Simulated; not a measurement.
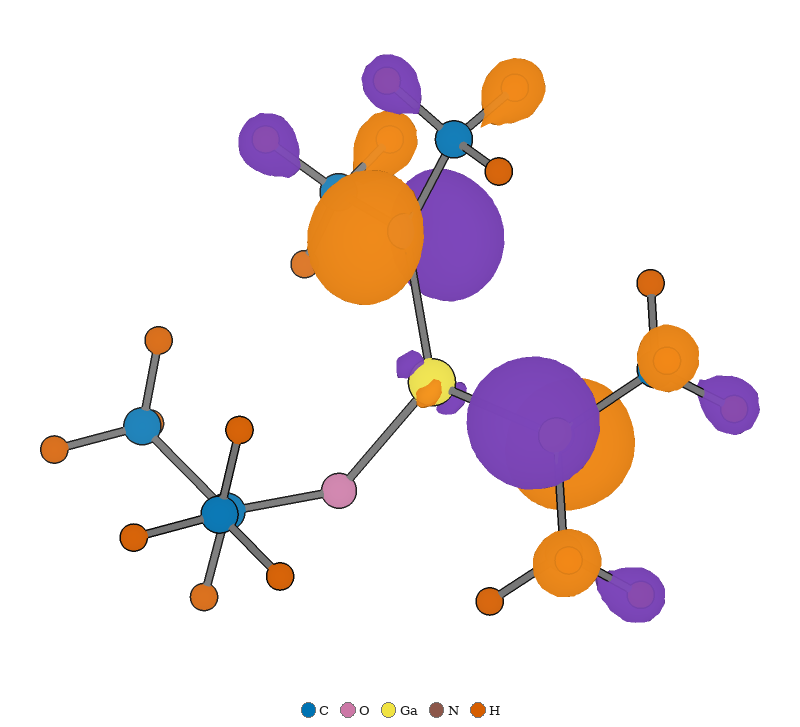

C₇H₁₉GaN₂O (SMILES CC(C)[O][Ga]([N](C)C)[N](C)C). The HOMO at ±0.15 Å⁻³ᐟ² (orange and purple are the two phases), seen at a tilt.

Geometry: PBE0-D4/def2-TZVP.

All numbers below come from RKS PBE0-D4/def2-TZVPP.

```yaml
atoms:
  - { symbol: C, position_ang: [-1.0380, -2.5127, 0.4219] }
  - { symbol: C, position_ang: [-1.9064, -1.5912, -0.4170] }
  - { symbol: C, position_ang: [-2.9650, -0.9086, 0.4303] }
  - { symbol: O, position_ang: [-1.1292, -0.6616, -1.1332] }
  - { symbol: Ga, position_ang: [0.2193, 0.3010, -0.4434] }
  - { symbol: N, position_ang: [-0.0971, 1.6540, 0.7337] }
  - { symbol: C, position_ang: [0.8989, 2.2120, 1.6084] }
  - { symbol: C, position_ang: [-1.3667, 2.3248, 0.8243] }
  - { symbol: N, position_ang: [1.8622, -0.1048, -1.1020] }
  - { symbol: C, position_ang: [3.0370, 0.7104, -0.9554] }
  - { symbol: C, position_ang: [2.0959, -1.3134, -1.8483] }
  - { symbol: H, position_ang: [-0.5268, -1.9420, 1.2084] }
  - { symbol: H, position_ang: [-0.2823, -3.0024, -0.1958] }
  - { symbol: H, position_ang: [-1.6326, -3.2860, 0.9151] }
  - { symbol: H, position_ang: [-2.4178, -2.2015, -1.1749] }
  - { symbol: H, position_ang: [-3.5630, -0.2312, -0.1824] }
  - { symbol: H, position_ang: [-2.5011, -0.3299, 1.2347] }
  - { symbol: H, position_ang: [-3.6353, -1.6432, 0.8848] }
  - { symbol: H, position_ang: [0.5541, 2.2081, 2.6534] }
  - { symbol: H, position_ang: [1.8256, 1.6362, 1.5729] }
  - { symbol: H, position_ang: [1.1404, 3.2562, 1.3543] }
  - { symbol: H, position_ang: [-2.0901, 1.8865, 0.1353] }
  - { symbol: H, position_ang: [-1.7898, 2.2622, 1.8387] }
  - { symbol: H, position_ang: [-1.2767, 3.3939, 0.5781] }
  - { symbol: H, position_ang: [2.8023, 1.6587, -0.4692] }
  - { symbol: H, position_ang: [3.4795, 0.9464, -1.9348] }
  - { symbol: H, position_ang: [3.8189, 0.2112, -0.3621] }
  - { symbol: H, position_ang: [1.1625, -1.8592, -1.9951] }
  - { symbol: H, position_ang: [2.5132, -1.0934, -2.8421] }
  - { symbol: H, position_ang: [2.8080, -1.9806, -1.3386] }
```

Q: What is the character of this orbital?

A: By Hirshfeld shares it lies mainly on N9 (about 30 %), N6 (about 30 %) and Ga5 (about 5 %). Its energy is −5.86 eV.

Time and hardware: the PBE0-D4/def2-TZVPP single point behind this (30 atoms in its input) needed 2.2 s on one NVIDIA H100 GPU, with 11 threads of AMD EPYC 7R13. Launch command: `dft run in.yaml --threads 11 --pin off --events-out ev --progress --plain --max-ram 120832MiB --backend cuda --devices 0, --max-vram 75GiB`. The host was shared with other jobs. The program was a development build.
